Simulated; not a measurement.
System: Np²⁵⁺ (Z = 93, 68 electrons), configuration [Xe] 4f14. Theory: scalar-relativistic Kohn-Sham, LDA (Slater exchange, Perdew-Wang correlation), spin-polarised, spherical densities, finite nucleus (computed with the in-house radial solver).

```
Z 93
configuration [Xe] 4f14 6s0 5d0 6p0 5f0
relativity scalar-relativistic
functional lda,pw
spin polarised
nucleus finite rms 5.7436 fm
c 137.035999084
```

The run was one of a batch (task.json lists them), launched with:
```bash
python run_ks.py task.json out
```

Wanted: the number of electrons inside radius r (solid) and the radial density 4πr²ρ (dashed).

The count levels off at 68 electrons. Half of them lie within 0.242 bohr, 90 % within 0.587 bohr and 99 % within 0.954 bohr. The radial density has minima at 0.0169, 0.0737 and 0.207 bohr, where the count stands at 1.8, 10.8 and 30.2; these part the shells that the density resolves.

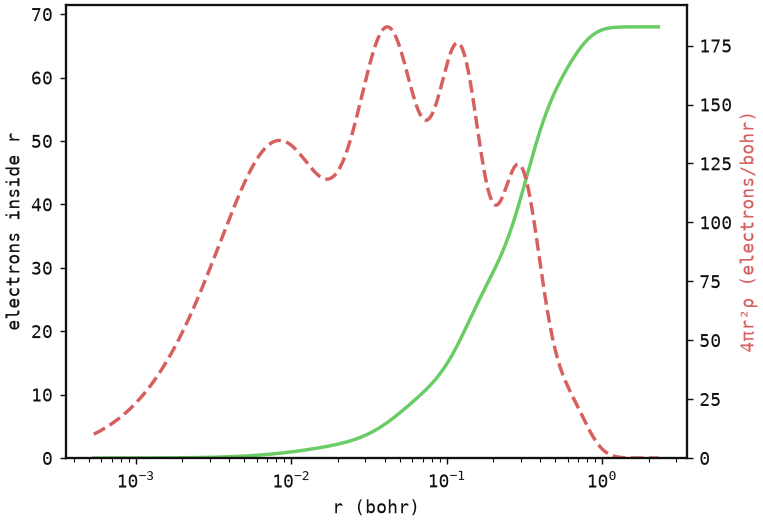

Run time: the run behind this took 18 s on one thread (processor not recorded).
